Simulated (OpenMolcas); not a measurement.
**SiH2SeF (SMILES F[SiH][SeH]): ROCCSD/pc-0**

Aim: the energy change on altering one bond length of SiH2SeF at ROCCSD/pc-0, from 2 runs. 

The calculation is run with OpenMolcas 26.06.

2 further runs of the same task are left out: 2 set aside as unsound or not needed.

## Step 1: The molecule

SiH2SeF: 5 atoms, total charge 0, spin state doublet. As SMILES, `F[SiH][SeH]`. Geometry: relaxed at PBE0-D4/def2-TZVP. This is one conformer, not always the lowest.

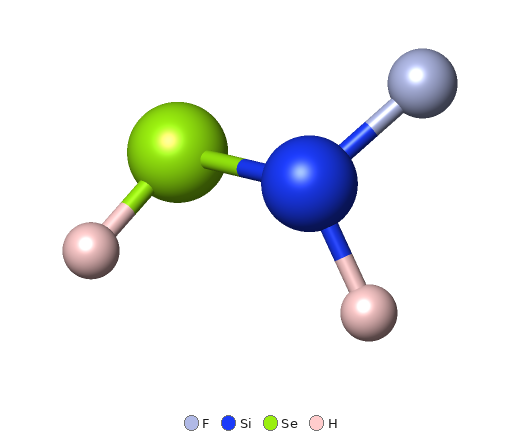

The structure, seen from a chosen angle (fluorine light blue, silicon blue, selenium green, hydrogen pink).

## Step 2: The energy at ROCCSD/pc-0

Input file test.inp:

```
&gateway
  basisset
  F.pc-0....
  F1 -0.580700 -1.422800 1.312100 angstrom
  End of Basis
  basisset
  Si.pc-0....
  Si2 -0.677900 -0.218300 0.258300 angstrom
  End of Basis
  basisset
  Se.pc-0....
  Se3 1.408800 0.693300 0.205500 angstrom
  End of Basis
  basisset
  H.pc-0....
  H4 -1.053400 -0.829000 -1.056400 angstrom
  H5 0.953100 1.703200 -0.760900 angstrom
  End of Basis

&seward

&scf
  uhf
  spin
  2
  prorbitals
  0

&rasscf
  fileorb
  $Project.UnaOrb
  spin
  2
  nactel
  1 0 0
  inactive
  29
  ras2
  1
  outorbitals
  Canonical
  orblisting
  NoCore

&motra
  jobiph
  frozen
  15

&ccsdt
  ccsd
  iterations
  50
  extrapolation
  5 4
```

On the command line:

```console
$ export MOLCAS_MEM=1860
$ pymolcas test.inp > test.log
```

Output:

```text
--- Start Module: gateway ---
[...]
--- Stop Module: gateway /rc=_RC_ALL_IS_WELL_ ---
[...]
      Basis functions           48
[...]
       Convergence after  13 Iterations
[...]
::    Total SCF energy                              -2787.0879426264
[...]
      Total spin, S                                     0.5028509134
[...]
      Number of active orbitals                  1
[...]
      Spin quantum number                      0.5
[...]
      Active orbitals                            1
[...]
      Number of CSFs                             1
[...]
      Number of root(s) required                 1
[...]
      Convergence after 10 iterations
[...]
      printout of CI-coefficients larger than  0.05 for root  1
      energy=   -2787.086793
      conf/sym  1     Coeff  Weight
             1  u   1.00000 1.00000
      Natural orbitals and occupation numbers for root  1
      sym 1:   1.000000
      ************************************************************************************************************************
      *                                                    Final results                                                     *
[...]
::    RASSCF root number  1 Total energy:  -2787.08679290
[...]
      Total electronic charge=   59.000000
      Total            charge=   -0.000000
[...]
      Dipole Moment (debye):
      Origin of the operator (angstrom)=    0.6399    0.1796    0.3626
                   X= -7.6586E-01               Y=  2.2667E+00               Z= -1.6248E+00           Total=  2.8921E+00
      Quadrupole Moment (debye*angstrom):
[...]
--- Start Module: motra ---
[...]
      *** WARNING: Default frozen orbitals is overwritten by user input.
      *** Default values:  17
[...]
--- Stop Module: motra /rc=_RC_ALL_IS_WELL_ ---
--- Start Module: ccsdt ---
[...]
      Convergence after                    14  Iterations
      Total energy (diff) :   -2787.26761132      -0.00000008
[...]
--- Stop Module: ccsdt /rc=_RC_ALL_IS_WELL_ ---
[...]
```

Wall time 3.9 s (1 thread of Arm Neoverse V2, shared host); peak memory 0.38 GiB.

## Step 3: The distorted shape

Input file test.inp:

```
&GATEWAY
BasisSet
F.pc-0....
F1 -0.017438 -0.506731 3.284191 angstrom
End of Basis
BasisSet
Si.pc-0....
Si2 -0.114638 0.697769 2.230391 angstrom
End of Basis
BasisSet
Se.pc-0....
Se3 1.972062 1.609369 2.177591 angstrom
End of Basis
BasisSet
H.pc-0....
H4 -1.053400 -0.829000 -1.056400 angstrom
H5 1.516362 2.619269 1.211191 angstrom
End of Basis
&SEWARD
&SCF
UHF
Spin = 2
PrOrbitals = 0
&RASSCF
FileOrb = $Project.UnaOrb
Spin = 2
Nactel = 1 0 0
Inactive = 29
Ras2 = 1
OutOrbitals = Canonical
OrbListing = NoCore
&MOTRA
JobIph
Frozen = 15
&CCSDT
CCSD
Iterations = 50
Extrapolation = 5 4
```

On the command line:

```console
$ export MOLCAS_MEM=1860
$ pymolcas test.inp > test.log
```

Output:

```text
--- Start Module: gateway ---
[...]
--- Stop Module: gateway /rc=_RC_ALL_IS_WELL_ ---
[...]
      Basis functions           48
[...]
       Convergence after  21 Iterations
[...]
::    Total SCF energy                              -2787.0308808191
[...]
      Total spin, S                                     0.5006210800
[...]
      Number of active orbitals                  1
[...]
      Spin quantum number                      0.5
[...]
      Active orbitals                            1
[...]
      Number of CSFs                             1
[...]
      Number of root(s) required                 1
[...]
      Convergence after  6 iterations
[...]
      printout of CI-coefficients larger than  0.05 for root  1
      energy=   -2787.030855
      conf/sym  1     Coeff  Weight
             1  u   1.00000 1.00000
      Natural orbitals and occupation numbers for root  1
      sym 1:   1.000000
      ************************************************************************************************************************
      *                                                    Final results                                                     *
[...]
::    RASSCF root number  1 Total energy:  -2787.03085517
[...]
      Total electronic charge=   59.000000
      Total            charge=   -0.000000
[...]
      Dipole Moment (debye):
      Origin of the operator (angstrom)=    1.1988    1.0885    2.3193
                   X= -8.5148E-02               Y=  1.5946E+00               Z= -1.3445E+00           Total=  2.0875E+00
      Quadrupole Moment (debye*angstrom):
[...]
--- Start Module: motra ---
[...]
      *** WARNING: Default frozen orbitals is overwritten by user input.
      *** Default values:  17
[...]
--- Stop Module: motra /rc=_RC_ALL_IS_WELL_ ---
--- Start Module: ccsdt ---
[...]
      Convergence after                    19  Iterations
      Total energy (diff) :   -2787.20667230       0.00000002
[...]
--- Stop Module: ccsdt /rc=_RC_ALL_IS_WELL_ ---
[...]
```

It took 4.5 s on 1 thread of Arm Neoverse V2, shared host; peak memory 0.38 GiB.

## Step 4: Summary of results

Level: ROCCSD/pc-0, 15 core orbitals frozen.

| quantity | value |
| --- | --- |
| first shape: total energy | -2787.26761 Eh |
| distorted shape: total energy | -2787.20667 Eh |
| energy change with the Si2–H4 bond stretched from 1.497 to 3.744 Å | 1.658 eV |

With the Si2–H4 bond stretched from 1.497 to 3.744 Å the energy rises by 1.66 eV (38 kcal/mol). The first shape isn't relaxed at this level, so the change isn't measured from a minimum.
